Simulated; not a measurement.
**Molecular dynamics of C2H4S2 (part 1 of 3)**

System: C2H4S2.
Method: RKS PBE/def2-SVP.

It belongs to a series of runs on one base structure; here: dynamics from the highest image of the converged band. Figures and captions count atoms from 1; the log counts them from 0 in places.

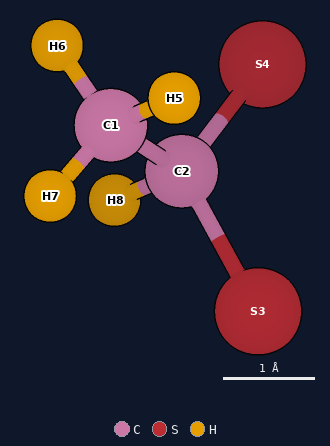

Fig. 1: The structure as given in the input (ball-and-stick view, seen at a tilt; atoms are numbered from 1 in the order of the input). Bond lengths as drawn: C–C 1.53 Å, C–H 1.11 to 1.14 Å and C–S 1.78 to 1.79 Å.

**Input**
```yaml
crystal:
  periodic: [false, false, false]
  atoms:
    - { symbol: C, position_ang: [-0.240531, 0.815357, -0.125425] }
    - { symbol: C, position_ang: [0.201021, -0.638576, 0.078733] }
    - { symbol: S, position_ang: [0.921452, -0.993716, 1.676807] }
    - { symbol: S, position_ang: [0.971325, -1.48019, -1.285634] }
    - { symbol: H, position_ang: [0.65092, 1.46999, -0.17783] }
    - { symbol: H, position_ang: [-0.796064, 0.897148, -1.080885] }
    - { symbol: H, position_ang: [-0.883852, 1.158595, 0.709965] }
    - { symbol: H, position_ang: [-0.732072, -1.285608, 0.148468] }
basis:
  gaussian: { orbitals: def2-SVP }
hamiltonian:
  xc: pbe
md:
  timestep: 0.5
  n_steps: 200
  ensemble: nve
  temperature: 300.0
  initial_velocities: maxwell_boltzmann
  seed: 12412
```

Hardware: 2 threads of AMD EPYC (Zen 3), 24 GiB of memory available, shared host.

Launch command:
```bash
dft run input.yaml --threads 2 --pin off --max-ram 3072MiB --backend cpu --events-out ev --progress --plain --runs-dir out
```

**Output**
```
Engine: dft, x86_64-unknown-linux-gnu
Functional definition: PBE
  parameter kappa = 0.804
  parameter beta = 0.06672455060314922
  exchange = pbe_x(kappa = kappa, mu = beta*pi^2/3)
  correlation = pbe_c(beta = beta)
958 factors; their error is unknown
mean field evaluation 1: about -23778.7288 eV, gradient 5.5e1 eV
mean field evaluation 2: about -23728.5297 eV, gradient 1.3e2 eV
mean field evaluation 4: about -23785.3354 eV, gradient 1.7e1 eV
mean field evaluation 8: about -23786.4026 eV, gradient 5.0e0 eV
mean field evaluation 16: about -23786.5422 eV, gradient 3.2e-1 eV
mean field evaluation 32: about -23784.7526 eV, gradient 6.6e0 eV
mean field evaluation 64: about -23785.4261 eV, gradient 1.5e0 eV
mean field -23786.50652334 eV, -874.1379916594 hartree, gradient 1.5e-5 eV, S^2 0.000000; 7 other end points of the search recorded, 0 dependent functions left out
the calculation of the forces begins
reference -23786.50654897 eV, -874.1379926015 hartree; 24, 24 occupied and 60, 60 virtual orbitals, 958 factors
md step     0: t =     0.00 fs  T =   300.0 K  F+E_penalty+E_count = -23786.50652334 eV  E_kin = 0.232668 eV  conserved = -23786.27385534 eV  (222 SCF iters)
these checks for a lower state are left out or cut short: starts, cluster_reference, orbital_swaps, neighbouring_geometries, increment
958 factors; their error is unknown
mean field -23786.49681294 eV, -874.1376348088 hartree, gradient 1.6e-5 eV, S^2 0.000000; 1 other end points of the search recorded, 0 dependent functions left out
the calculation of the forces begins
reference -23786.49683852 eV, -874.1376357489 hartree; 24, 24 occupied and 60, 60 virtual orbitals, 958 factors
md step     1: t =     0.50 fs  T =   287.6 K  F+E_penalty+E_count = -23786.49681294 eV  E_kin = 0.223030 eV  conserved = -23786.27378328 eV  (85 SCF iters)
[... from here on the SCF iterations and repeated set-up lines of each step are left out, up to the last step ...]
md step     2: t =     1.00 fs  T =   253.5 K  F+E_penalty+E_count = -23786.46997118 eV  E_kin = 0.196643 eV  conserved = -23786.27332852 eV  (85 SCF iters)
md step     3: t =     1.50 fs  T =   207.5 K  F+E_penalty+E_count = -23786.43350014 eV  E_kin = 0.160900 eV  conserved = -23786.27260021 eV  (81 SCF iters)
md step     4: t =     2.00 fs  T =   163.8 K  F+E_penalty+E_count = -23786.39890049 eV  E_kin = 0.127013 eV  conserved = -23786.27188791 eV  (81 SCF iters)
md step     5: t =     2.50 fs  T =   136.3 K  F+E_penalty+E_count = -23786.37721474 eV  E_kin = 0.105686 eV  conserved = -23786.27152923 eV  (81 SCF iters)
md step     6: t =     3.00 fs  T =   135.9 K  F+E_penalty+E_count = -23786.37712671 eV  E_kin = 0.105415 eV  conserved = -23786.27171220 eV  (145 SCF iters)
md step     7: t =     3.50 fs  T =   157.1 K  F+E_penalty+E_count = -23786.39414195 eV  E_kin = 0.121855 eV  conserved = -23786.27228684 eV  (81 SCF iters)
md step     8: t =     4.00 fs  T =   187.1 K  F+E_penalty+E_count = -23786.41809366 eV  E_kin = 0.145141 eV  conserved = -23786.27295256 eV  (82 SCF iters)
md step     9: t =     4.50 fs  T =   212.8 K  F+E_penalty+E_count = -23786.43848866 eV  E_kin = 0.165065 eV  conserved = -23786.27342365 eV  (82 SCF iters)
md step    10: t =     5.00 fs  T =   224.4 K  F+E_penalty+E_count = -23786.44759994 eV  E_kin = 0.174031 eV  conserved = -23786.27356874 eV  (83 SCF iters)
md step    11: t =     5.50 fs  T =   218.2 K  F+E_penalty+E_count = -23786.44264552 eV  E_kin = 0.169235 eV  conserved = -23786.27341077 eV  (82 SCF iters)
md step    12: t =     6.00 fs  T =   196.7 K  F+E_penalty+E_count = -23786.42561749 eV  E_kin = 0.152561 eV  conserved = -23786.27305630 eV  (82 SCF iters)
md step    13: t =     6.50 fs  T =   166.5 K  F+E_penalty+E_count = -23786.40174051 eV  E_kin = 0.129113 eV  conserved = -23786.27262719 eV  (84 SCF iters)
md step    14: t =     7.00 fs  T =   135.9 K  F+E_penalty+E_count = -23786.37758530 eV  E_kin = 0.105360 eV  conserved = -23786.27222539 eV  (82 SCF iters)
md step    15: t =     7.50 fs  T =   112.8 K  F+E_penalty+E_count = -23786.35942833 eV  E_kin = 0.087506 eV  conserved = -23786.27192252 eV  (82 SCF iters)
md step    16: t =     8.00 fs  T =   103.5 K  F+E_penalty+E_count = -23786.35205656 eV  E_kin = 0.080293 eV  conserved = -23786.27176327 eV  (82 SCF iters)
md step    17: t =     8.50 fs  T =   111.2 K  F+E_penalty+E_count = -23786.35800461 eV  E_kin = 0.086234 eV  conserved = -23786.27177055 eV  (82 SCF iters)
md step    18: t =     9.00 fs  T =   135.7 K  F+E_penalty+E_count = -23786.37716470 eV  E_kin = 0.105217 eV  conserved = -23786.27194752 eV  (81 SCF iters)
md step    19: t =     9.50 fs  T =   173.4 K  F+E_penalty+E_count = -23786.40674817 eV  E_kin = 0.134474 eV  conserved = -23786.27227407 eV  (78 SCF iters)
md step    20: t =    10.00 fs  T =   217.8 K  F+E_penalty+E_count = -23786.44165153 eV  E_kin = 0.168953 eV  conserved = -23786.27269827 eV  (84 SCF iters)
md step    21: t =    10.50 fs  T =   260.7 K  F+E_penalty+E_count = -23786.47534245 eV  E_kin = 0.202213 eV  conserved = -23786.27312928 eV  (86 SCF iters)
md step    22: t =    11.00 fs  T =   293.9 K  F+E_penalty+E_count = -23786.50135567 eV  E_kin = 0.227917 eV  conserved = -23786.27343901 eV  (75 SCF iters)
md step    23: t =    11.50 fs  T =   311.8 K  F+E_penalty+E_count = -23786.51530246 eV  E_kin = 0.241807 eV  conserved = -23786.27349546 eV  (46 SCF iters)
md step    24: t =    12.00 fs  T =   314.1 K  F+E_penalty+E_count = -23786.51685652 eV  E_kin = 0.243627 eV  conserved = -23786.27322994 eV  (43 SCF iters)
md step    25: t =    12.50 fs  T =   306.8 K  F+E_penalty+E_count = -23786.51068076 eV  E_kin = 0.237965 eV  conserved = -23786.27271598 eV  (54 SCF iters)
md step    26: t =    13.00 fs  T =   300.5 K  F+E_penalty+E_count = -23786.50519762 eV  E_kin = 0.233018 eV  conserved = -23786.27217979 eV  (54 SCF iters)
md step    27: t =    13.50 fs  T =   306.0 K  F+E_penalty+E_count = -23786.50916648 eV  E_kin = 0.237298 eV  conserved = -23786.27186853 eV  (54 SCF iters)
md step    28: t =    14.00 fs  T =   330.1 K  F+E_penalty+E_count = -23786.52789331 eV  E_kin = 0.255998 eV  conserved = -23786.27189539 eV  (44 SCF iters)
md step    29: t =    14.50 fs  T =   372.7 K  F+E_penalty+E_count = -23786.56128999 eV  E_kin = 0.289068 eV  conserved = -23786.27222161 eV  (46 SCF iters)
md step    30: t =    15.00 fs  T =   427.7 K  F+E_penalty+E_count = -23786.60439756 eV  E_kin = 0.331700 eV  conserved = -23786.27269788 eV  (45 SCF iters)
md step    31: t =    15.50 fs  T =   485.5 K  F+E_penalty+E_count = -23786.64968089 eV  E_kin = 0.376529 eV  conserved = -23786.27315159 eV  (38 SCF iters)
md step    32: t =    16.00 fs  T =   536.8 K  F+E_penalty+E_count = -23786.68975262 eV  E_kin = 0.416297 eV  conserved = -23786.27345565 eV  (40 SCF iters)
md step    33: t =    16.50 fs  T =   575.0 K  F+E_penalty+E_count = -23786.71945981 eV  E_kin = 0.445912 eV  conserved = -23786.27354772 eV  (41 SCF iters)
md step    34: t =    17.00 fs  T =   597.7 K  F+E_penalty+E_count = -23786.73696520 eV  E_kin = 0.463539 eV  conserved = -23786.27342659 eV  (41 SCF iters)
md step    35: t =    17.50 fs  T =   606.9 K  F+E_penalty+E_count = -23786.74383825 eV  E_kin = 0.470697 eV  conserved = -23786.27314094 eV  (39 SCF iters)
md step    36: t =    18.00 fs  T =   608.0 K  F+E_penalty+E_count = -23786.74432555 eV  E_kin = 0.471554 eV  conserved = -23786.27277203 eV  (39 SCF iters)
md step    37: t =    18.50 fs  T =   608.2 K  F+E_penalty+E_count = -23786.74408683 eV  E_kin = 0.471678 eV  conserved = -23786.27240923 eV  (37 SCF iters)
md step    38: t =    19.00 fs  T =   614.6 K  F+E_penalty+E_count = -23786.74876083 eV  E_kin = 0.476627 eV  conserved = -23786.27213340 eV  (36 SCF iters)
md step    39: t =    19.50 fs  T =   632.6 K  F+E_penalty+E_count = -23786.76265956 eV  E_kin = 0.490655 eV  conserved = -23786.27200461 eV  (36 SCF iters)
md step    40: t =    20.00 fs  T =   665.0 K  F+E_penalty+E_count = -23786.78779099 eV  E_kin = 0.515734 eV  conserved = -23786.27205663 eV  (36 SCF iters)
md step    41: t =    20.50 fs  T =   710.5 K  F+E_penalty+E_count = -23786.82331896 eV  E_kin = 0.551027 eV  conserved = -23786.27229186 eV  (35 SCF iters)
md step    42: t =    21.00 fs  T =   764.5 K  F+E_penalty+E_count = -23786.86555378 eV  E_kin = 0.592881 eV  conserved = -23786.27267306 eV  (35 SCF iters)
md step    43: t =    21.50 fs  T =   819.4 K  F+E_penalty+E_count = -23786.90859208 eV  E_kin = 0.635477 eV  conserved = -23786.27311530 eV  (35 SCF iters)
md step    44: t =    22.00 fs  T =   866.7 K  F+E_penalty+E_count = -23786.94570391 eV  E_kin = 0.672216 eV  conserved = -23786.27348749 eV  (35 SCF iters)
md step    45: t =    22.50 fs  T =   899.7 K  F+E_penalty+E_count = -23786.97138852 eV  E_kin = 0.697746 eV  conserved = -23786.27364251 eV  (35 SCF iters)
md step    46: t =    23.00 fs  T =   915.6 K  F+E_penalty+E_count = -23786.98359742 eV  E_kin = 0.710114 eV  conserved = -23786.27348333 eV  (34 SCF iters)
md step    47: t =    23.50 fs  T =   918.1 K  F+E_penalty+E_count = -23786.98510901 eV  E_kin = 0.712067 eV  conserved = -23786.27304211 eV  (34 SCF iters)
md step    48: t =    24.00 fs  T =   916.0 K  F+E_penalty+E_count = -23786.98293141 eV  E_kin = 0.710428 eV  conserved = -23786.27250320 eV  (34 SCF iters)
md step    49: t =    24.50 fs  T =   919.8 K  F+E_penalty+E_count = -23786.98548556 eV  E_kin = 0.713372 eV  conserved = -23786.27211341 eV  (34 SCF iters)
md step    50: t =    25.00 fs  T =   937.2 K  F+E_penalty+E_count = -23786.99891013 eV  E_kin = 0.726880 eV  conserved = -23786.27203045 eV  (34 SCF iters)
md step    51: t =    25.50 fs  T =   970.2 K  F+E_penalty+E_count = -23787.02466658 eV  E_kin = 0.752425 eV  conserved = -23786.27224154 eV  (34 SCF iters)
md step    52: t =    26.00 fs  T =  1014.8 K  F+E_penalty+E_count = -23787.05963084 eV  E_kin = 0.787018 eV  conserved = -23786.27261326 eV  (34 SCF iters)
md step    53: t =    26.50 fs  T =  1063.8 K  F+E_penalty+E_count = -23787.09803734 eV  E_kin = 0.825047 eV  conserved = -23786.27299011 eV  (34 SCF iters)
md step    54: t =    27.00 fs  T =  1109.7 K  F+E_penalty+E_count = -23787.13387304 eV  E_kin = 0.860620 eV  conserved = -23786.27325287 eV  (34 SCF iters)
md step    55: t =    27.50 fs  T =  1146.9 K  F+E_penalty+E_count = -23787.16279675 eV  E_kin = 0.889463 eV  conserved = -23786.27333332 eV  (34 SCF iters)
md step    56: t =    28.00 fs  T =  1173.4 K  F+E_penalty+E_count = -23787.18327657 eV  E_kin = 0.910059 eV  conserved = -23786.27321772 eV  (34 SCF iters)
md step    57: t =    28.50 fs  T =  1191.3 K  F+E_penalty+E_count = -23787.19686528 eV  E_kin = 0.923921 eV  conserved = -23786.27294383 eV  (33 SCF iters)
md step    58: t =    29.00 fs  T =  1205.7 K  F+E_penalty+E_count = -23787.20765136 eV  E_kin = 0.935065 eV  conserved = -23786.27258610 eV  (34 SCF iters)
md step    59: t =    29.50 fs  T =  1223.5 K  F+E_penalty+E_count = -23787.22110937 eV  E_kin = 0.948876 eV  conserved = -23786.27223351 eV  (33 SCF iters)
md step    60: t =    30.00 fs  T =  1251.7 K  F+E_penalty+E_count = -23787.24270282 eV  E_kin = 0.970736 eV  conserved = -23786.27196723 eV  (33 SCF iters)
md step    61: t =    30.50 fs  T =  1295.5 K  F+E_penalty+E_count = -23787.27657933 eV  E_kin = 1.004731 eV  conserved = -23786.27184869 eV  (33 SCF iters)
md step    62: t =    31.00 fs  T =  1357.3 K  F+E_penalty+E_count = -23787.32457708 eV  E_kin = 1.052664 eV  conserved = -23786.27191267 eV  (33 SCF iters)
md step    63: t =    31.50 fs  T =  1435.7 K  F+E_penalty+E_count = -23787.38567086 eV  E_kin = 1.113509 eV  conserved = -23786.27216182 eV  (33 SCF iters)
md step    64: t =    32.00 fs  T =  1525.9 K  F+E_penalty+E_count = -23787.45595769 eV  E_kin = 1.183399 eV  conserved = -23786.27255883 eV  (34 SCF iters)
md step    65: t =    32.50 fs  T =  1619.8 K  F+E_penalty+E_count = -23787.52929773 eV  E_kin = 1.256279 eV  conserved = -23786.27301891 eV  (34 SCF iters)
md step    66: t =    33.00 fs  T =  1708.8 K  F+E_penalty+E_count = -23787.59869975 eV  E_kin = 1.325287 eV  conserved = -23786.27341287 eV  (34 SCF iters)
md step    67: t =    33.50 fs  T =  1785.5 K  F+E_penalty+E_count = -23787.65835657 eV  E_kin = 1.384760 eV  conserved = -23786.27359660 eV  (34 SCF iters)
md step    68: t =    34.00 fs  T =  1846.9 K  F+E_penalty+E_count = -23787.70582685 eV  E_kin = 1.432351 eV  conserved = -23786.27347570 eV  (32 SCF iters)
md step    69: t =    34.50 fs  T =  1895.8 K  F+E_penalty+E_count = -23787.74337273 eV  E_kin = 1.470293 eV  conserved = -23786.27307965 eV  (32 SCF iters)
md step    70: t =    35.00 fs  T =  1940.3 K  F+E_penalty+E_count = -23787.77739383 eV  E_kin = 1.504813 eV  conserved = -23786.27258084 eV  (32 SCF iters)
md step    71: t =    35.50 fs  T =  1990.2 K  F+E_penalty+E_count = -23787.81575154 eV  E_kin = 1.543540 eV  conserved = -23786.27221149 eV  (32 SCF iters)
md step    72: t =    36.00 fs  T =  2052.9 K  F+E_penalty+E_count = -23787.86424612 eV  E_kin = 1.592120 eV  conserved = -23786.27212576 eV  (32 SCF iters)
md step    73: t =    36.50 fs  T =  2130.0 K  F+E_penalty+E_count = -23787.92425195 eV  E_kin = 1.651926 eV  conserved = -23786.27232589 eV  (31 SCF iters)
md step    74: t =    37.00 fs  T =  2217.6 K  F+E_penalty+E_count = -23787.99260810 eV  E_kin = 1.719906 eV  conserved = -23786.27270196 eV  (32 SCF iters)
md step    75: t =    37.50 fs  T =  2308.2 K  F+E_penalty+E_count = -23788.06326334 eV  E_kin = 1.790151 eV  conserved = -23786.27311259 eV  (31 SCF iters)
md step    76: t =    38.00 fs  T =  2393.2 K  F+E_penalty+E_count = -23788.12950425 eV  E_kin = 1.856069 eV  conserved = -23786.27343522 eV  (32 SCF iters)
md step    77: t =    38.50 fs  T =  2465.8 K  F+E_penalty+E_count = -23788.18594671 eV  E_kin = 1.912360 eV  conserved = -23786.27358645 eV  (32 SCF iters)
md step    78: t =    39.00 fs  T =  2522.5 K  F+E_penalty+E_count = -23788.22990999 eV  E_kin = 1.956375 eV  conserved = -23786.27353452 eV  (32 SCF iters)
md step    79: t =    39.50 fs  T =  2564.2 K  F+E_penalty+E_count = -23788.26195737 eV  E_kin = 1.988653 eV  conserved = -23786.27330421 eV  (32 SCF iters)
md step    80: t =    40.00 fs  T =  2595.0 K  F+E_penalty+E_count = -23788.28553876 eV  E_kin = 2.012574 eV  conserved = -23786.27296456 eV  (31 SCF iters)
md step    81: t =    40.50 fs  T =  2621.7 K  F+E_penalty+E_count = -23788.30592029 eV  E_kin = 2.033314 eV  conserved = -23786.27260607 eV  (31 SCF iters)
md step    82: t =    41.00 fs  T =  2651.6 K  F+E_penalty+E_count = -23788.32875889 eV  E_kin = 2.056442 eV  conserved = -23786.27231655 eV  (32 SCF iters)
md step    83: t =    41.50 fs  T =  2690.3 K  F+E_penalty+E_count = -23788.35869042 eV  E_kin = 2.086523 eV  conserved = -23786.27216704 eV  (31 SCF iters)
md step    84: t =    42.00 fs  T =  2741.2 K  F+E_penalty+E_count = -23788.39818545 eV  E_kin = 2.125983 eV  conserved = -23786.27220253 eV  (30 SCF iters)
md step    85: t =    42.50 fs  T =  2803.6 K  F+E_penalty+E_count = -23788.44682931 eV  E_kin = 2.174393 eV  conserved = -23786.27243626 eV  (32 SCF iters)
md step    86: t =    43.00 fs  T =  2873.1 K  F+E_penalty+E_count = -23788.50113312 eV  E_kin = 2.228290 eV  conserved = -23786.27284304 eV  (32 SCF iters)
md step    87: t =    43.50 fs  T =  2941.9 K  F+E_penalty+E_count = -23788.55498419 eV  E_kin = 2.281633 eV  conserved = -23786.27335108 eV  (32 SCF iters)
md step    88: t =    44.00 fs  T =  3000.4 K  F+E_penalty+E_count = -23788.60083208 eV  E_kin = 2.326990 eV  conserved = -23786.27384245 eV  (32 SCF iters)
md step    89: t =    44.50 fs  T =  3039.6 K  F+E_penalty+E_count = -23788.63157064 eV  E_kin = 2.357397 eV  conserved = -23786.27417337 eV  (31 SCF iters)
```

Cost: the PBE/def2-SVP dynamics run behind this (8 atoms in its input) took 3.8 min (wall time) on 2 threads of AMD EPYC 7B13 (Zen 3). The machine was shared, so the time is rough. The program was a development build.
